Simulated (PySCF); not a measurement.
## Run report: CH$_{4}$AlF, frequency calculation

System: CH$_{4}$AlF.
Method: RKS PBE0-D4/def2-TZVP, density fitting (PySCF 2.14.0).

The geometry comes from this level: PBE0-D4/def2-TZVP.

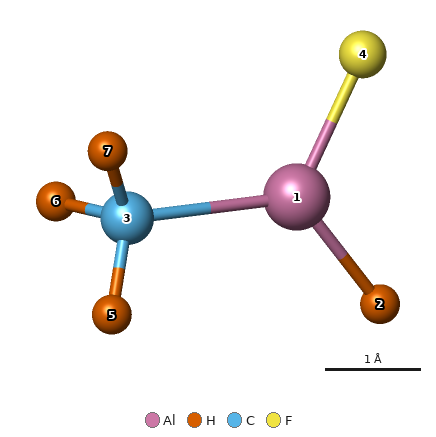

*The input geometry (ball-and-stick view, seen at a tilt; atoms are numbered from 1 in the order of the input). Sticks mark near contacts.*

Bond lengths as drawn: Al–C 1.94 Å, Al–F 1.65 Å, Al–H 1.58 Å and C–H 1.09 to 1.10 Å.

### Input
```python
import json, numpy as np
from pyscf import gto, scf, dft, mp, cc
EV, BOHR = 27.211386245988, 0.529177210903
mol = gto.M(atom="""
Al 0.200822 -1.023512 -0.001594
H -0.411666 -1.940281 -1.133104
C 1.569493 0.326325 -0.246409
F -0.392227 -1.278556 1.521525
H 1.529185 0.767533 -1.246072
H 2.565369 -0.116829 -0.133697
H 1.490056 1.128455 0.491397
""", basis="def2-tzvp", charge=0, spin=0, max_memory=8670, verbose=0)
def mean_field(mol, dm=None):
    mf = dft.RKS(mol, xc="pbe0").density_fit()
    mf.conv_tol = 1e-9; mf.grids.level = 4
    mf.kernel(dm0=dm)
    if not mf.converged: mf = mf.newton().run(mf.mo_coeff, mf.mo_occ)
    assert mf.converged
    return mf
def d4(mol):
    from pyscf.dispersion.dftd4 import DFTD4Dispersion
    real = gto.M(atom=[(mol.atom_pure_symbol(i), mol.atom_coord(i)) for i in range(7)], unit='B', charge=mol.charge, spin=None, basis='def2-svp', verbose=0)
    r = DFTD4Dispersion(real, xc="pbe0", atm=True).get_dispersion(grad=True); return r["energy"], r["gradient"]
def energy_and_gradient(mol, dm=None):
    mf = mean_field(mol, dm); e, g = d4(mol)
    return mf, (mf.e_tot + e) * EV, (mf.nuc_grad_method().kernel()[:7] + g) * EV / BOHR
out = {}
from pyscf.hessian import thermo
mf = mean_field(mol); n = mol.natm; h = mf.Hessian().kernel(); x0 = mol.atom_coords()
for i in range(n):
    for a in range(3):
        g = []
        for s in (1, -1):
            x = x0.copy(); x[i, a] += s * 0.005; g.append(d4(mol.set_geom_(x, unit='B', inplace=False))[1])
        h[i, :, a, :] += (g[0] - g[1]) / 0.01
for i in range(n): h[i, i] -= h[i].sum(0)  # translational sum rule: the analytic Hessian lacks the grid's response
w = thermo.harmonic_analysis(mol, h, imaginary_freq=False)['freq_wavenumber']; r = w[w > 0] * 1.239842e-4; T = [298.15, 498.15, 698.15, 898.15]
print("Vibrations: " + " ".join(f"{a:.2f}" for a in w) + f" cm⁻¹, zero-point energy {r.sum() / 2:.6f} eV")
A = [r.sum() / 2 + 8.617333e-5 * t * np.log(1 - np.exp(-r / 8.617333e-5 / t)).sum() for t in T]
out.update(energy=(mf.e_tot + d4(mol)[0]) * EV, converged=True, hessian=(h.transpose(0, 2, 1, 3).reshape(3 * n, -1) * EV / BOHR**2).round(5).tolist(), temperatures=T, free_energy=A)
out['s2'] = mf.spin_square()[0]; out['nelec'] = mol.nelec
print(f"Total energy {out['energy']:.6f} eV, <S^2> {out['s2']:.4f}")
json.dump(out, open("out.json", "w"), default=float)
```

Launch command:
```bash
OMP_NUM_THREADS=4 python run.py
```

### Log
```
Vibrations: 21.27 206.48 403.34 585.53 658.62 679.54 732.19 853.04 1222.64 1438.58 1440.52 1947.69 3037.88 3112.47 3135.84 cm⁻¹, zero-point energy 1.207336 eV
Total energy -10412.896165 eV, <S^2> 0.0000
```

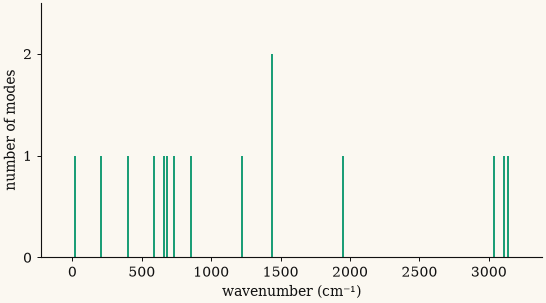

*Harmonic vibrational wavenumbers from the force constants; neighbouring modes closer than 14 cm⁻¹ are counted in one stick.*

15 modes from 21 to 3136 cm⁻¹, none imaginary.

### Summary

- outcome: converged
- total energy: −10412.8962 eV
- hardware: 4 threads of Intel Xeon @ 2.50GHz, 180 GiB of memory available, shared host
- wall time: 2.9 min (CPU time 8.7 min)
- peak memory: 1.7 GiB
